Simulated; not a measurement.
## Quasiparticle gap of SrCl2 (fluorite (111) film, 2 layers)

How far does one-shot GW move the LDA gap of SrCl2 (fluorite (111) film, 2 layers)?

Calculated with an electronic-structure code; LDA, then G0W0 on it, plane waves, PAW.

**1. The starting structure**

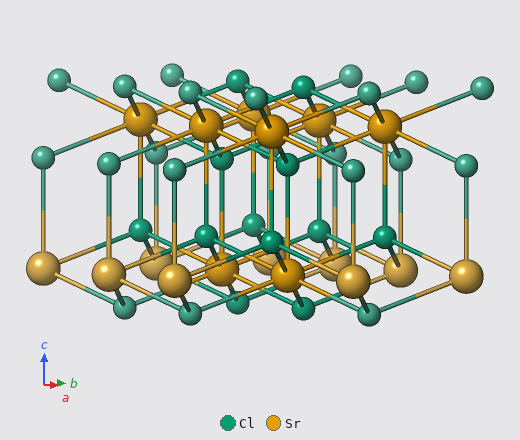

Start, viewed from the side, with the c axis up; chlorine teal, strontium orange. 2×1×1 cells are drawn. Some periodic images of atoms are drawn too.

The cell holds 6 atoms: 4 Cl and 2 Sr. Its edges and angles: a = 4.933 Å, b = 4.933 Å, c = 39.300 Å, α = 90.0°, β = 90.0°, γ = 120.0°. It derives from SrCl2. Vacuum lies along c.

The start is a generated structure, not a measured one. The default PAW set here is soft_2. Its files were made with PBE. The Coulomb interaction is cut off across the vacuum.

**2. Relaxing the structure**

The structure is relaxed first.

This step: DFT, LDA, plane waves, PAW.

Input file input.yaml:

```yaml
crystal:
  lattice:
    - [4.9332718803, 0.0, 0.0]
    - [-2.4666359402, 4.2723387721, 0.0]
    - [0.0, 0.0, 39.3]
  atoms:
    - { symbol: Cl, position: [0.6666666667, 0.3333333333, 0.5256234073] }
    - { symbol: Sr, position: [0.0, 0.0, 0.5512468145] }
    - { symbol: Cl, position: [0.3333333333, 0.6666666667, 0.5768702218] }
    - { symbol: Cl, position: [0.3333333333, 0.6666666667, 0.4231297782] }
    - { symbol: Sr, position: [0.6666666667, 0.3333333333, 0.4487531855] }
    - { symbol: Cl, position: [0.0, 0.0, 0.4743765927] }
  periodic: [true, true, false]
kpoints:
  mp_grid: { grid: [6, 6, 1] }
hamiltonian:
  xc: lda
scf:
  occupations: { method: fermi_dirac, width: 0.02 }
relax:
  f_tol: 0.02
  max_steps: 100
```

Command:

```
> dft run input.yaml --threads 4 --pin off --max-ram 17510MiB --backend cpu --events-out ev --progress --plain --runs-dir out
```

Numbers of over 12 decimals in the logs are rounded to 6 here.

Log:

```text
Engine: dft, aarch64-unknown-linux-gnu
Pseudopotentials: kind: paw
Pseudopotential: Cl, paw, valence charge 7, recommended cutoff 420 eV (normal), Cl.paw
Pseudopotential: Sr, paw, valence charge 10, recommended cutoff 420 eV (normal), Sr.paw
Functional definition: SPW92
  exchange = slater_x
  correlation = pw_c
Crystal: 6 atoms, lattice volume = 828.311 Å³
Basis set: ecut = 420 eV, 16205 PW (Γ)
Bands: 30, of which v1, the nominal top of the filled ones, is band 24 counted from 1 (23 counted from 0)
Symmetry: 12 space group operations
Space group: P-3m1 (ITA 164), of the structure as read, at distance tolerance 9.4e-5 Å
k-points: 7 of 36
Non-local potential: Cl, projectors of the file, l = 0: 2, l = 1: 2, l = 2: 2
Non-local potential: Sr, projectors of the file, l = 0: 3, l = 1: 2, l = 2: 2
PAW form: soft (Blöchl's): semilocal exchange-correlation on the pseudo side does not see the compensation charge
PAW frozen core: Cl, regenerated for the run's functional, and the local potential with it (the file was generated under x = pbe(κ = 0.804, μ = 0.219515), c = pbe(β = 0.066725))
PAW frozen core: Sr, regenerated for the run's functional, and the local potential with it (the file was generated under x = pbe(κ = 0.804, μ = 0.219515), c = pbe(β = 0.066725))
PAW one-centre angular grid: Cl, 110 points (default); XC on 64 Gauss nodes
PAW one-centre angular grid: Sr, 110 points (default); XC on 64 Gauss nodes
Initial density: superposition of atomic densities (neutral atoms: chi_scale 0, normalization atom), corrected by the library's trained network
Initial wavefunctions: pseudopotential atomic-orbital guess
Functional: x = slater, c = lda
SCF iter   1: F=—  HF=-11079.247408 eV  |F-HF|=—  |Δ(HF+E_count)|=         —  Δρ=2.77e-3  dr2=7.02e-2  ethr=1.77e-3  ⟨swp⟩=21.1  Hψ=2139  notcnv=0
preconditioner: auto → Resta (q_TF=auto, 1.697 Å⁻¹)  ε∞=1.4  [insulator: Δε(μ)=4.753 eV  Ē_g=13.103 eV  σ=0.020 eV  W_gap=1.00  n_scr=86 (ndim 8)  ℏωp=8.6 eV  f_vac=0.766  D(μ)=0.00/eV (n_scr^D=0)  ε∞_Penn≈1.4  vacuum switching on, ρ_ref=1.2e-2 e/Å³]
SCF iter   2: F=—  HF=-11079.230742 eV  |F-HF|=—  |Δ(HF+E_count)|=   1.67e-2  Δρ=1.24e-3  dr2=6.00e-3  ethr=1.46e-4  ⟨swp⟩=4.7  Hψ=555  notcnv=0  defer=8
SCF iter   3: F=—  HF=-11079.229870 eV  |F-HF|=—  |Δ(HF+E_count)|=   8.72e-4  Δρ=4.15e-4  dr2=9.41e-4  ethr=1.25e-5  ⟨swp⟩=2.7  Hψ=392  notcnv=0  defer=8
SCF iter   4: F=—  HF=-11079.229761 eV  |F-HF|=—  |Δ(HF+E_count)|=   1.09e-4  Δρ=4.79e-5  dr2=1.88e-5  ethr=1.96e-6  ⟨swp⟩=2.6  Hψ=395  notcnv=0  defer=8
iter 5 did not close the SCF: its close was put off for the readings that it lacked (scf_convergence_deferred on its scf_iter line)
SCF iter   5: F=-11079.229758 eV  HF=-11079.229759 eV  |F-HF|=1.15e-6  |Δ(HF+E_count)|=   1.45e-6  Δρ=1.55e-5  dr2=2.10e-6  ethr=3.92e-8  ⟨swp⟩=3.6  Hψ=478  notcnv=0  defer=8
SCF iter   6: F=-11079.229759 eV  HF=-11079.229759 eV  |F-HF|=6.40e-8  |Δ(HF+E_count)|=   2.92e-7  Δρ=6.70e-6  dr2=1.94e-7  ethr=4.38e-9  ⟨swp⟩=3.0  Hψ=921  notcnv=0
SCF 1 converged in 6 iterations: F = -11079.229759 eV  dr2 = 1.94e-7
  greatest PAW one-centre occupation: 0.986 electrons in one spin orbital (limit 2), on the Sr atom at site 4 (counted from 0), in its partial waves of l = 0
relax step   1: F+E_penalty+E_count = -11079.22975915 eV  Δ(F+E_penalty+E_count) = +0.000e0 eV  max|allowed force component| = 3.716e-1 eV/Å  Δτ_max = 0.0000 Å  (6 SCF iters, dr2 threshold 1.00e-5 eV, accepted)
[...]
relax step   2: F+E_penalty+E_count = -11079.29045602 eV  Δ(F+E_penalty+E_count) = -6.070e-2 eV  max|allowed force component| = 2.108e-1 eV/Å  Δτ_max = 0.1614 Å  (5 SCF iters, dr2 threshold 8.63e-6 eV, accepted)
[...]
relax step   3: F+E_penalty+E_count = -11079.30013249 eV  Δ(F+E_penalty+E_count) = -9.676e-3 eV  max|allowed force component| = 2.016e-2 eV/Å  Δτ_max = 0.0330 Å  (5 SCF iters, dr2 threshold 2.78e-6 eV, accepted)
[...]
relax step   4: F+E_penalty+E_count = -11079.30034330 eV  Δ(F+E_penalty+E_count) = -2.108e-4 eV  max|allowed force component| = 1.164e-3 eV/Å  Δτ_max = 0.0084 Å  (5 SCF iters, accepted)
SCF converged after 5 iterations
Free energy (F): -11079.300343 eV
Harris-Foulkes:  -11079.300343 eV  (|F-HF|=1.78e-9)
Internal energy: -11079.300343 eV  (E = F + TS)
E sigma→0 (E₀):  -11079.300343 eV
Fermi energy:    -4.664654 eV
--- Per-component energies (eV) ---
  E_band       = -779.535636
  E_kinetic    = 1134.260800
  E_local      = -75716.284270  (includes V_loc(G=0)·N_el)
  E_nonlocal   = 532.613368
  E_hartree    = 37079.663263
  E_xc         = -766.990659
  E_vxc        = -809.689810  (∫ρ·V_xc dr)
  E_paw        = -7695.270848  (= ΣΔE_a)
  E_vpaw       = -79.766622  (= ΣTr[D̂ρ^β])
  E_aug_tail   = 0.000394  (compensation charges beyond the density's cutoff)
  E_ewald      = 34351.357370
  E_core_change = 1.350238  (= ΣΔE_core)
  E_smearing   = -0.000000  (= −TS)
  E_closure    = 0.000000  (closes the sum)
  Σ components = -11079.300343   (vs F -11079.300343, Δ=0.00e0)
--- Forces (eV/Å), atoms counted from 1 ---
  atom   1  Cl     0.00000000     0.00000000    -0.00116395
  atom   2  Sr     0.00000000     0.00000000    -0.00097269
  atom   3  Cl    -0.00000000    -0.00000000    -0.00041362
  atom   4  Cl     0.00000000     0.00000000     0.00041362
  atom   5  Sr    -0.00000000    -0.00000000     0.00097269
  atom   6  Cl    -0.00000000    -0.00000000     0.00116395
  max |Σ_I F_I| component: 3.47e-18 eV/Å
--- Relaxed structure (4 steps of the walk, 4 accepted, 0 SCFs on fresh bases) ---
  F+E_penalty+E_count = -11079.30034330 eV   max|allowed force component| = 1.164e-3 eV/Å
  cell:  # Å, volume = 828.3107 Å³
    - [4.933272, 2.886745966544188e-11, 0.0]
    - [-2.466636, 4.272339, 0.0]
    - [0.0, 0.0, 39.3]
  atoms:
    - { symbol: Cl, position: [0.666667, 0.333333, 0.525002] }
    - { symbol: Sr, position: [1.0327703844090657e-18, 2.06554076881813e-18, 0.547744] }
    - { symbol: Cl, position: [0.333333, 0.666667, 0.572508] }
    - { symbol: Cl, position: [0.333333, 0.666667, 0.427492] }
    - { symbol: Sr, position: [0.666667, 0.333333, 0.452256] }
    - { symbol: Cl, position: [-1.8315931734168515e-19, -3.663186346833676e-19, 0.474998] }
```

It took 10 s on 4 threads of Arm Neoverse V1, shared host; peak memory 1 GiB.

Step by step:

| step | energy less that of the first step (eV) | largest force component (eV/Å) |
| --- | --- | --- |
| 1 | 0.0000 | 0.3716 |
| 2 | -0.0607 | 0.2108 |
| 3 | -0.0704 | 0.0202 |
| 4 | -0.0706 | 0.0012 |

The run keeps the 12 symmetry operations that it works with, so distortions that break them were not tested.

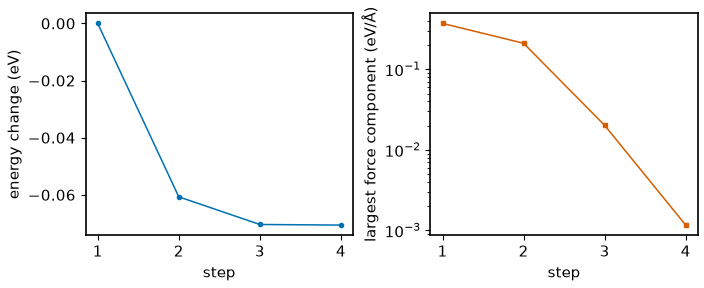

Energy and largest force along the relaxation.

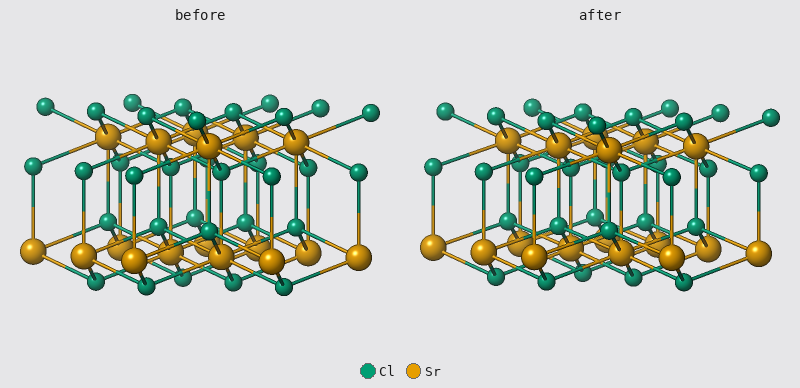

Before and after, at one scale.

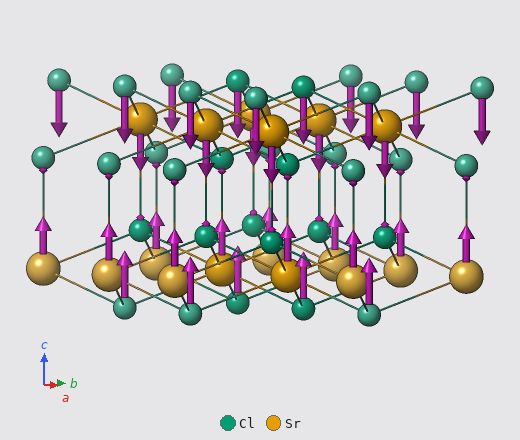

Displacements in the relaxation, exaggerated; the longest in the cell stands for 0.17 Å. 2×1×1 cells are drawn. Some periodic images of atoms are drawn too.

The atoms that moved most (Å):

| atom | dx | dy | dz | length |
| --- | --- | --- | --- | --- |
| Cl4 | 0.000 | 0.000 | 0.171 | 0.171 |
| Cl3 | 0.000 | 0.000 | -0.171 | 0.171 |
| Sr5 | 0.000 | 0.000 | 0.138 | 0.138 |
| Sr2 | 0.000 | 0.000 | -0.138 | 0.138 |
| Cl1 | 0.000 | 0.000 | -0.024 | 0.024 |
| Cl6 | 0.000 | 0.000 | 0.024 | 0.024 |

Final coordinates:

```xyz
6
Lattice="4.9333 0.0000 0.0000 -2.4666 4.2723 0.0000 0.0000 0.0000 39.3000" Properties=species:S:1:pos:R:3
Cl    2.4666    1.4241   20.6326
Sr    0.0000    0.0000   21.5263
Cl    0.0000    2.8482   22.4996
Cl    0.0000    2.8482   16.8004
Sr    2.4666    1.4241   17.7737
Cl    0.0000    0.0000   18.6674
```

**3. The LDA band structure**

Levels along a band path and on the mesh show where this functional puts the band edges.

The cell differs from the one that the last finished run ended in (c 39.300 → 34.600 Å).

Input file input.yaml:

```yaml
crystal:
  lattice:
    - [4.9332718803, 0.0, 0.0]
    - [-2.4666359402, 4.2723387721, 0.0]
    - [0.0, 0.0, 34.6]
  atoms:
    - { symbol: Cl, position: [0.6666666667, 0.3333333333, 0.5283983779] }
    - { symbol: Sr, position: [0.0, 0.0, 0.5542290887] }
    - { symbol: Cl, position: [0.3333333333, 0.6666666667, 0.5823571795] }
    - { symbol: Cl, position: [0.3333333333, 0.6666666667, 0.4176428205] }
    - { symbol: Sr, position: [0.6666666667, 0.3333333333, 0.4457709113] }
    - { symbol: Cl, position: [0.0, 0.0, 0.4716016221] }
  periodic: [true, true, false]
kpoints:
  mp_grid: { grid: [6, 6, 1] }
  band_path:
    path:
      - [0, 0, 0]
      - [0.5, 0, 0]
      - [0.3333333333333, 0.3333333333333, 0]
      - [0, 0, 0]
    npoints: 10
hamiltonian:
  xc: lda
scf:
  occupations: { method: fermi_dirac, width: 0.02 }
  n_extra_bands: 6
output:
  eigenvalues: true
  forces: true
  stress: true
  write_density: true
  write_potential: true
  elf: true
  volumetric_format: npy
```

Log:

```text
[...]
Crystal: 6 atoms, lattice volume = 729.251 Å³
Basis set: ecut = 420 eV, 14269 PW (Γ)
Bands: 30, of which v1, the nominal top of the filled ones, is band 24 counted from 1 (23 counted from 0)
Symmetry: 12 space group operations
[...]
k-points: 7 of 36
[...]
SCF iter   1: F=—  HF=-11079.315218 eV  |F-HF|=—  |Δ(HF+E_count)|=         —  Δρ=2.89e-3  dr2=6.09e-2  ethr=1.77e-3  ⟨swp⟩=20.3  Hψ=2177  notcnv=0
[...]
SCF iter   7: F=-11079.300334 eV  HF=-11079.300334 eV  |F-HF|=1.74e-8  |Δ(HF+E_count)|=   1.66e-8  Δρ=1.38e-6  dr2=2.31e-8  ethr=2.08e-10  ⟨swp⟩=13.0  Hψ=1856  notcnv=0
SCF 1 converged in 7 iterations: F = -11079.300334 eV  dr2 = 2.31e-8
[...]
NSCF: frozen V_eff on 31 k-points
WARN: The output density's exchange-correlation potential varies sharply where the density is thin. Do not read a vacuum level from v_tot or v_xc, or from such a field of the output density. On a cell that repeats whose density bears no net charge and no dipole along the vacuum's axis use v_es (v_loc + v_h of the components); under efield.dipole_correction with no amplitude use v_es + v_field, which holds any externa [...]
SCF converged after 7 iterations
Free energy (F): -11079.300334 eV
[...]
Internal energy: -11079.300334 eV  (E = F + TS)
E sigma→0 (E₀):  -11079.300334 eV
Fermi energy:    -4.664716 eV
[...]
--- Forces (eV/Å), atoms counted from 1 ---
  atom   1  Cl     0.00000000     0.00000000    -0.00113634
  atom   2  Sr     0.00000000     0.00000000    -0.00091592
  atom   3  Cl    -0.00000000    -0.00000000    -0.00050450
  atom   4  Cl     0.00000000     0.00000000     0.00050450
  atom   5  Sr    -0.00000000    -0.00000000     0.00091592
  atom   6  Cl     0.00000000    -0.00000000     0.00113634
  max |Σ_I F_I| component: 2.89e-18 eV/Å
--- 2D stress c σ (N/m, compression-positive) ---
       -2.978118       0.000000       0.000000
        0.000000      -2.978118       0.000000
        0.000000       0.000000       0.000000
  P = ½ c Tr σ = -2.9781 N/m
--- Band table (eV; the first three rows and the last of 7) ---
  k-point 0: bands = [... 20 lower, -7.7114, -7.6012, -7.4450, -7.4450, -2.1770, -1.4734 (-1.4734°), -1.1147, -1.1147, ... 2 higher]
  k-point 1: bands = [... 20 lower, -7.6400, -7.5141, -7.4621, -7.4111, -1.7791, -1.3330 (-1.3330°), -0.9720 (-0.9720°), -0.9648 (-0.9648°), ... 2 higher]
  k-point 2: bands = [... 20 lower, -7.5605, -7.5429, -7.4554, -7.2400, -1.4430, -1.0492 (-1.0492°), -0.8418 (-0.8418°), -0.7675 (-0.7675°), ... 2 higher]
  k-point 6: bands = [... 20 lower, -7.5036, -7.4627, -7.4627, -7.2301, -1.2475, -0.8576, -0.8576, -0.3939, ... 2 higher]
  ° read free of the cell's end (the report's vacuum.weakly_bound_levels)
```

Run time: 10 s. Hardware: 4 threads; peak memory 0.96 GiB; 39 s of CPU time.

This step gave:

| Item | Value |
| --- | --- |
| filled bands | 24 |
| gap | 5.010 eV |
| valence top at | M |
| conduction bottom at | Γ |
| least direct gap | 5.268 eV |
| cell height | 34.6 Å |
| thickness between outer atoms | 5.699 Å |
| ionisation potential (top face) | 7.187 eV |
| electron affinity (top face) | 2.177 eV |

Over mesh and path the gap is 5.010 eV, from k = (0.500, 0.000, 0.000) to k = Γ. The least direct gap found is 5.268 eV, at k = Γ. The program's warnings for this run: xc potential rough in thin density.

Electronic bands along the path, in eV, zero at the top of the highest nominally filled band:

| point | band 21 | band 22 | band 23 | band 24 | band 25 | band 26 | band 27 | band 28 |
| --- | --- | --- | --- | --- | --- | --- | --- | --- |
| Γ | -0.52 | -0.41 | -0.26 | -0.26 | 5.01 | 5.71 | 6.07 | 6.07 |
| M | -0.46 | -0.43 | -0.17 | 0.00 | 5.59 | 6.26 | 6.54 | 6.58 |
| K | -0.32 | -0.28 | -0.28 | -0.04 | 5.94 | 6.33 | 6.33 | 6.79 |
| Γ | -0.52 | -0.41 | -0.26 | -0.26 | 5.01 | 5.71 | 6.07 | 6.07 |

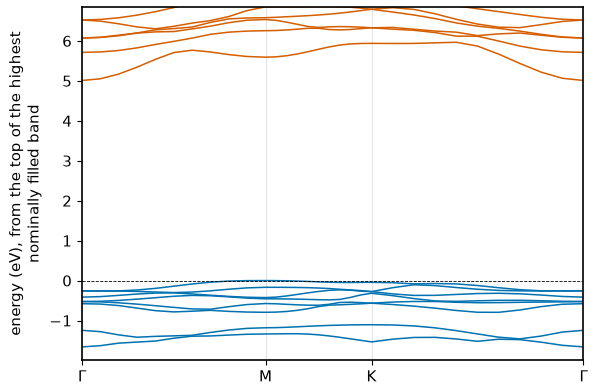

Electronic bands along the path; lines of filled and empty bands in two colours.

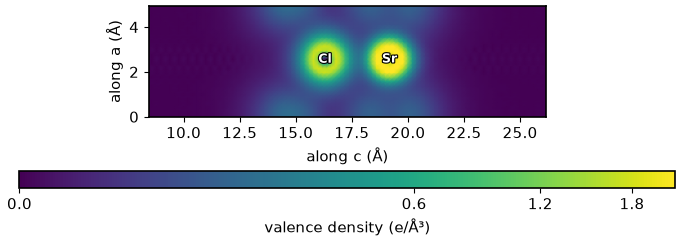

Valence density in the ca plane at fractional y = 0.000, with atoms of Sr and Cl within 0.2 Å of it. It is the smooth field of the valence electrons, not physical close to the nuclei. The map starts off the cell's origin, so that atoms lie inside it. The colour scale is stretched toward low values. The far vacuum is left out of the map.

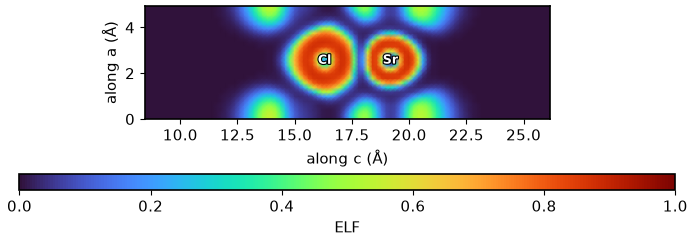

ELF in the ca plane at fractional y = 0.000, with atoms of Sr and Cl within 0.2 Å of it. It is the smooth field of the valence electrons, not physical close to the nuclei. The map starts off the cell's origin, so that atoms lie inside it. The far vacuum is left out of the map.

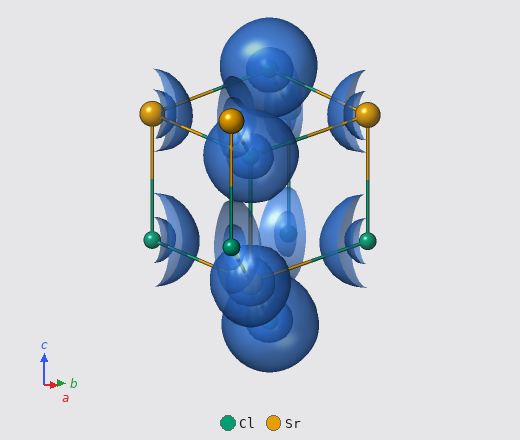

Surface of ELF = 0.81.

(Part 1 of 2 ends here.)

[Paths, hosts, dates, memory and timing lines, banners, echoed tables and standing remarks are left out of the program output.]

[Logs are printed without paths, hosts, clocks, repeated set-up lines and the standing remarks that a program may print on its own settings, such as how far it seeks lower states.]

[Runs of the session that timed out or met a known fault of the program may be left out.]

[Cells called generated may have been cut or substituted from an entry of the Crystallography Open Database or the Materials Project.]

[Hosts, paths, dates, database ids (printed as entryN), source tags and the programs' standing remarks are cut or masked in the printed files.]
